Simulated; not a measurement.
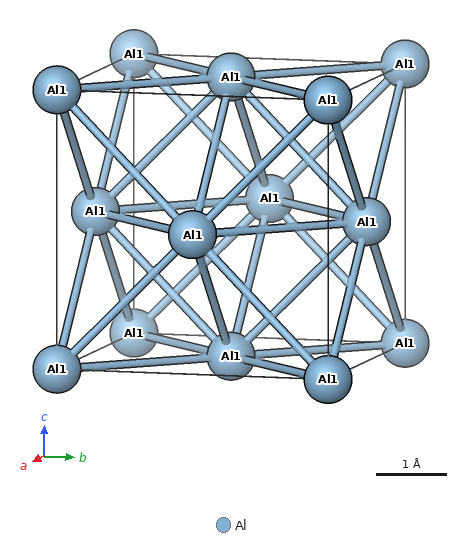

Fig. 1: The input geometry of the first run (ball-and-stick view of the cell 4 times as large as that of the calculation, set on its symmetry axes, seen slightly off an axis; atoms are numbered from 1 in the order of the input). Near neighbours in the crystal (not all of them lie inside the picture): Al has 12 Al at 2.86 Å.

**Two runs on Al**

System: Al (Fm-3m, 1 atom in the cell).
Method of the first run: DFT HSE06, scalar-relativistic, plane waves, PAW, no spin polarisation.

Text and figures count atoms from 1; the logs count them from 0 in places.

**The input, the first run**
```yaml
crystal:
  lattice:
    - [0.0, 2.025, 2.025]
    - [2.025, 0.0, 2.025]
    - [2.025, 2.025, 0.0]
  atoms:
    - { symbol: Al, position: [0.0, 0.0, 0.0] }
basis:
  ecutwfc: 600
  ecutrho_ratio: 5
kpoints:
  mp_grid: { grid: [10, 10, 10] }
hamiltonian:
  xc: hse06
scf:
  occupations: { method: gaussian, width: 0.05 }
output:
  forces: true
  stress: true
  eigenvalues: true
```

Hardware: 4 threads of an Arm (aarch64) CPU, shared host.

**Output, shortened to warnings, some set-up lines, iterations and results (the first run)**
```
Warning: output.stress: scf.convergence.dr2_threshold = 1e-7 eV (the SCF's general default) is looser than the 1e-10 eV advised for a printed stress (1e-10 eV for each atom of the cell: 1). What an SCF threshold leaves in a stress goes as its square root, and in the free energy as the threshold itself, and one threshold admits the most on a small cell: of the crystals measured, under no hybrid …
Warning: output.stress: scf.exx.energy_threshold = 1e-6 eV is looser than the 1e-8 eV advised for a stress under a hybrid functional (1e-8 eV for each atom of the cell: 1). Every SCF of the exchange loop can meet its threshold on dr2 while the loop round them stops early: no threshold on dr2 bounds what that leaves in the stress. Set scf.exx.energy_threshold to 1e-8 eV or tighter. The threshold …
Basis set: ecut = 600 eV, 537 PW (Γ), exchange–correlation on 54×54×54 points (8 copies of the dense FFT grid, shifted against one another)
Symmetry: 48 space group operations
k-points: 47 of 1000
Initial density: superposition of atomic densities (neutral atoms: chi_scale 0, normalization atom), corrected by the library's trained network
[...]
SCF iter   1: F=—  HF=-537.480233 eV  |F-HF|=—  |Δ(HF+E_count)|=         —  Δρ=7.78e-4  dr2=8.45e-5  ethr=1.77e-3  ⟨swp⟩=6.6  Hψ=1431  notcnv=0
SCF iter   2: F=—  HF=-537.480248 eV  |F-HF|=—  |Δ(HF+E_count)|=   1.49e-5  Δρ=3.70e-4  dr2=1.81e-5  ethr=2.82e-6  ⟨swp⟩=2.8  Hψ=461  notcnv=0  defer=11
SCF iter   3: F=—  HF=-537.480254 eV  |F-HF|=—  |Δ(HF+E_count)|=   6.11e-6  Δρ=1.27e-5  dr2=8.02e-9  ethr=3.10e-10  ⟨swp⟩=5.0  Hψ=940  notcnv=0
SCF iter   4: F=-537.480254 eV  HF=-537.480254 eV  |F-HF|=5.87e-11  |Δ(HF+E_count)|=   2.47e-8  Δρ=1.43e-6  dr2=2.05e-10  ethr=2.67e-10  ⟨swp⟩=2.0  Hψ=355  notcnv=0
SCF 1 converged in 4 iterations: F = -537.480254 eV  dr2 = 2.05e-10
[... 5 lines ...]
SCF iter   6: F=-537.825969 eV  HF=-537.825969 eV  |F-HF|=3.48e-8  |Δ(HF+E_count)|=   4.50e-6  Δρ=1.91e-5  dr2=8.63e-8  ethr=1.10e-9  ⟨swp⟩=4.1  Hψ=729  notcnv=0  defer=1
SCF 2 converged in 6 iterations: F = -537.825969 eV  dr2 = 8.63e-8
SCF iter   1: F=—  HF=-537.825971 eV  |F-HF|=—  |Δ(HF+E_count)|=         —  Δρ=2.19e-5  dr2=9.08e-8  ethr=4.73e-8  ⟨swp⟩=3.4  Hψ=659  notcnv=0
SCF iter   2: F=-537.825970 eV  HF=-537.825970 eV  |F-HF|=2.25e-10  |Δ(HF+E_count)|=   4.46e-8  Δρ=2.23e-6  dr2=7.77e-10  ethr=2.85e-9  ⟨swp⟩=2.6  Hψ=391  notcnv=0
SCF 3 converged in 2 iterations: F = -537.825970 eV  dr2 = 7.77e-10
  Residual-converged pass: ⟨swp⟩=3.2  Hψ=426  notcnv=0  max |occ|·‖R‖ = 2.4e-6 eV (tolerance 2.4e-6 eV)  dr2=8.96e-10  dr2_onsite=9.75e-11  max |Δocc| = 2.1e-10
hybrid outer 2: dexx = +1.116e-9 eV, tail = 1.75e-9 eV, Δε = 4.73e-4 eV (about 6.34e-5 eV left of the loop's levels)
hybrid SCF converged: 2 outer / 8 inner (+4 warm-up), last move |dexx| = 1.12e-9 eV, tail = 1.75e-9 eV
Stability not checked: this state was not tested for a lower state beside it, because the functional holds exact exchange (a hybrid, or Hartree-Fock), whose exchange loop this test does not read (fock_operator; see scf.lower_state_search)
Free energy (F): -537.825970 eV
Frozen-core exchange: fock
Harris-Foulkes:  -537.825970 eV  (|F-HF|=2.25e-10)
Internal energy: -537.824465 eV  (E = F + TS)
E sigma→0 (E₀):  -537.825218 eV
Entropy (-TS):   -0.001505 eV (-1.505 meV/atom)
Fermi energy:    8.034265 eV
--- Per-component energies (eV) ---
  E_band       = 8.570465
  E_kinetic    = 22.785291
  E_local      = 9.972647  (includes V_loc(G=0)·N_el)
  E_nonlocal   = 9.926712
  E_hartree    = 0.108000
  E_xc         = -32.668611
  E_vxc        = -23.961301  (∫ρ·V_xc dr)
  E_exx        = -3.372785  (= α·E_x^exact, valence–valence)
  E_paw        = -471.174884  (= ΣΔE_a)
  E_vpaw       = -3.623319  (= ΣTr[D̂ρ^β])
  E_aug_tail   = -0.000000  (compensation charges beyond the density's cutoff)
  E_ewald      = -73.355987
  E_core_change = -0.044848  (= ΣΔE_core)
  E_smearing   = -0.001505  (= −TS)
  E_closure    = -0.000000  (closes the sum)
  Σ components = -537.825970   (vs F -537.825970, Δ=-1.14e-13)
--- Forces (eV/Å), atoms counted from 1 ---
  atom   1  Al     0.00000000    -0.00000000     0.00000000
  max |Σ_I F_I| component: 1.64e-32 eV/Å
--- Stress (GPa, compression-positive) ---
       -1.872508      -0.000000      -0.000000
       -0.000000      -1.872508       0.000000
       -0.000000      -0.000000      -1.872508
  P = ⅓ Tr σ = -1.8725 GPa (-18.725 kbar)
```

The input of the second run differs as follows (lines with − go, lines with + come):
```diff
-    - [0.0, 2.025, 2.025]
-    - [2.025, 0.0, 2.025]
-    - [2.025, 2.025, 0.0]
+    - [0.0, 2.016538408, 2.016538408]
+    - [2.016538408, 0.0, 2.016538408]
+    - [2.016538408, 2.016538408, 0.0]
```

Predict how the results change.

With the same functional and potentials, the second run lies 1.9 meV per atom lower. The pressure goes from −1.87 to −1.04 GPa. The volume per atom goes from 16.61 to 16.40 Å³. The cell is scaled evenly with the atoms at fixed fractional positions, so −ΔP/Δ ln V estimates the bulk modulus midway between the two volumes: about 66 GPa. The number of SCF iterations is the same.

**Output, shortened to warnings, some set-up lines, iterations and results (the second run)**
```
Warning: output.stress: scf.convergence.dr2_threshold = 1e-7 eV (the SCF's general default) is looser than the 1e-10 eV advised for a printed stress (1e-10 eV for each atom of the cell: 1). What an SCF threshold leaves in a stress goes as its square root, and in the free energy as the threshold itself, and one threshold admits the most on a small cell: of the crystals measured, under no hybrid …
Warning: output.stress: scf.exx.energy_threshold = 1e-6 eV is looser than the 1e-8 eV advised for a stress under a hybrid functional (1e-8 eV for each atom of the cell: 1). Every SCF of the exchange loop can meet its threshold on dr2 while the loop round them stops early: no threshold on dr2 bounds what that leaves in the stress. Set scf.exx.energy_threshold to 1e-8 eV or tighter. The threshold …
Basis set: ecut = 600 eV, 537 PW (Γ), exchange–correlation on 54×54×54 points (8 copies of the dense FFT grid, shifted against one another)
Symmetry: 48 space group operations
k-points: 47 of 1000
Initial density: superposition of atomic densities (neutral atoms: chi_scale 0, normalization atom), corrected by the library's trained network
[...]
SCF iter   1: F=—  HF=-537.480359 eV  |F-HF|=—  |Δ(HF+E_count)|=         —  Δρ=8.27e-4  dr2=9.48e-5  ethr=1.77e-3  ⟨swp⟩=6.6  Hψ=1430  notcnv=0
SCF iter   2: F=—  HF=-537.480377 eV  |F-HF|=—  |Δ(HF+E_count)|=   1.77e-5  Δρ=3.94e-4  dr2=2.04e-5  ethr=3.16e-6  ⟨swp⟩=2.8  Hψ=457  notcnv=0  defer=11
SCF iter   3: F=—  HF=-537.480384 eV  |F-HF|=—  |Δ(HF+E_count)|=   6.97e-6  Δρ=1.31e-5  dr2=8.84e-9  ethr=3.29e-10  ⟨swp⟩=5.0  Hψ=934  notcnv=0  defer=1
SCF iter   4: F=-537.480384 eV  HF=-537.480384 eV  |F-HF|=1.39e-10  |Δ(HF+E_count)|=   2.39e-8  Δρ=1.61e-6  dr2=2.29e-10  ethr=2.95e-10  ⟨swp⟩=2.0  Hψ=356  notcnv=0
SCF 1 converged in 4 iterations: F = -537.480384 eV  dr2 = 2.29e-10
[... 5 lines ...]
SCF iter   6: F=-537.827853 eV  HF=-537.827853 eV  |F-HF|=7.39e-8  |Δ(HF+E_count)|=   6.73e-6  Δρ=2.69e-5  dr2=1.81e-7  ethr=1.71e-10  ⟨swp⟩=4.8  Hψ=894  notcnv=0
SCF 2 stopped early in 6 iterations: F = -537.827853 eV  dr2 = 1.81e-7
SCF iter   1: F=—  HF=-537.827855 eV  |F-HF|=—  |Δ(HF+E_count)|=         —  Δρ=4.62e-6  dr2=4.83e-9  ethr=8.18e-8  ⟨swp⟩=2.3  Hψ=577  notcnv=0
SCF iter   2: F=-537.827855 eV  HF=-537.827855 eV  |F-HF|=3.72e-11  |Δ(HF+E_count)|=  4.23e-10  Δρ=2.13e-6  dr2=1.21e-9  ethr=1.30e-10  ⟨swp⟩=3.8  Hψ=476  notcnv=0
SCF 3 converged in 2 iterations: F = -537.827855 eV  dr2 = 1.21e-9
  Residual-converged pass: ⟨swp⟩=2.3  Hψ=366  notcnv=0  max |occ|·‖R‖ = 2.4e-6 eV (tolerance 2.4e-6 eV)  dr2=1.21e-9  dr2_onsite=2.97e-11  max |Δocc| = 2.1e-10
hybrid outer 2: dexx = +3.473e-9 eV, tail = 2.49e-9 eV, Δε = 4.74e-4 eV (about 6.77e-5 eV left of the loop's levels)
hybrid SCF converged: 2 outer / 8 inner (+4 warm-up), last move |dexx| = 3.47e-9 eV, tail = 2.49e-9 eV
Stability not checked: this state was not tested for a lower state beside it, because the functional holds exact exchange (a hybrid, or Hartree-Fock), whose exchange loop this test does not read (fock_operator; see scf.lower_state_search)
Free energy (F): -537.827856 eV
Frozen-core exchange: fock
Harris-Foulkes:  -537.827856 eV  (|F-HF|=3.72e-11)
Internal energy: -537.826384 eV  (E = F + TS)
E sigma→0 (E₀):  -537.827120 eV
Entropy (-TS):   -0.001472 eV (-1.472 meV/atom)
Fermi energy:    8.155909 eV
--- Per-component energies (eV) ---
  E_band       = 8.843995
  E_kinetic    = 22.980210
  E_local      = 10.174537  (includes V_loc(G=0)·N_el)
  E_nonlocal   = 9.936680
  E_hartree    = 0.110491
  E_xc         = -32.732901
  E_vxc        = -24.044497  (∫ρ·V_xc dr)
  E_exx        = -3.391976  (= α·E_x^exact, valence–valence)
  E_paw        = -471.194780  (= ΣΔE_a)
  E_vpaw       = -3.639975  (= ΣTr[D̂ρ^β])
  E_aug_tail   = -0.000000  (compensation charges beyond the density's cutoff)
  E_ewald      = -73.663796
  E_core_change = -0.044848  (= ΣΔE_core)
  E_smearing   = -0.001472  (= −TS)
  E_closure    = 0.000000  (closes the sum)
  Σ components = -537.827856   (vs F -537.827856, Δ=0.00e0)
--- Forces (eV/Å), atoms counted from 1 ---
  atom   1  Al     0.00000000     0.00000000    -0.00000000
  max |Σ_I F_I| component: 2.36e-32 eV/Å
--- Stress (GPa, compression-positive) ---
       -1.040204       0.000000       0.000000
        0.000000      -1.040204      -0.000000
       -0.000000       0.000000      -1.040204
  P = ⅓ Tr σ = -1.0402 GPa (-10.402 kbar)
```

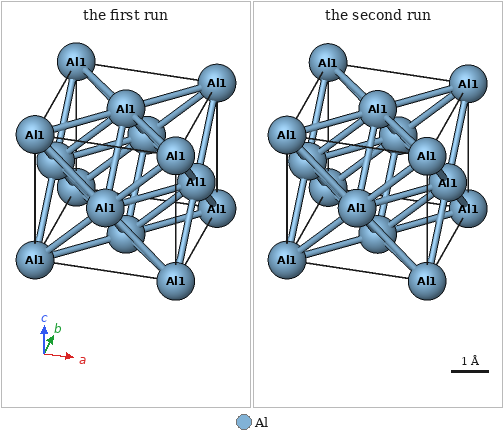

Fig. 2: The two input geometries at one scale (ball-and-stick view of the cell 4 times as large as that of the calculation, set on its symmetry axes, seen at an oblique angle). No atom moves by more than 0.005 Å relative to the cell. Cell: a = b = c 4.050 → 4.033 Å (−0.4 %). Volume −1.2 %. Among the contacts that change: Al1–Al1 2.864 → 2.852 Å.

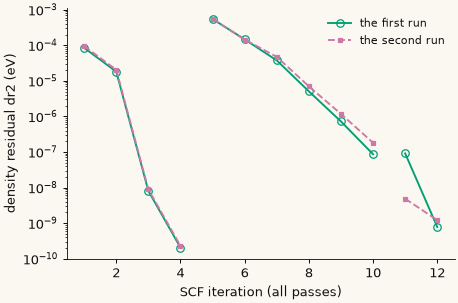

Fig. 3: Convergence of the two runs: density residual dr2 against the SCF iteration. A break in a curve parts two SCF passes. The first run takes 12 iterations in all, and the second run takes 12.

**The two runs side by side**

```tsv
quantity	the first run	the second run
outcome	converged	converged
free energy per atom (eV)	−537.8260	−537.8279
energy per atom, smearing taken to zero (eV)	−537.8252	−537.8271
pressure (GPa)	−1.87	−1.04
volume per atom (Å³)	16.61	16.40
largest force (eV/Å)	0.000	0.000
SCF iterations	12	12
irreducible k-points	47	47
plane waves at Γ	537	537
wall time (shared host)	9.9 s	9.6 s
```

For both runs: Warnings: the exchange loop's threshold is looser than advised for the stress; the SCF threshold is looser than advised for the printed stress.
